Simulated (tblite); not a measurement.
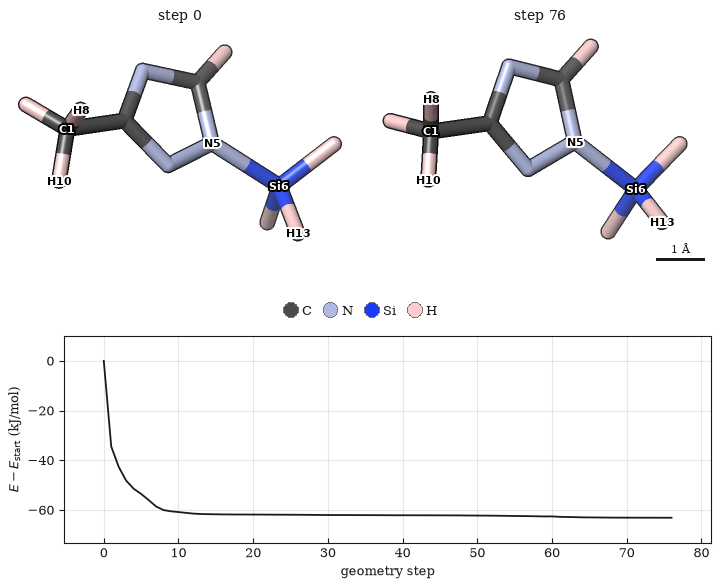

First and last geometry of a relaxation of C₃H₇N₃Si, with the history of the run. The picture is a stick view, seen at a tilt.

Theory: tblite, GFN2-xTB geometry optimisation, gas phase. 

Read the history and describe the run.

It converged. The largest move after the best rigid fit is that of an H atom, 0.55 Å. By element the largest moves are H 0.55 Å, C 0.27 Å, N 0.27 Å, Si 0.10 Å. Among the contacts that change: C–N 1.366 → 1.302 Å, C–H 1.130 → 1.086 Å, C–N 1.350 → 1.310 Å, N–Si 1.791 → 1.756 Å. Among the angles between lasting bonds that change: C–N–Si 126.1° → 134.3°, H–Si–H 105.1° → 113.0°, C–N–C 111.0° → 103.5°. Among other motions, torsion angles change about C–C by about 30°, N–Si by about 25°. Over 76 geometry steps the energy falls by 63.1 kJ/mol.
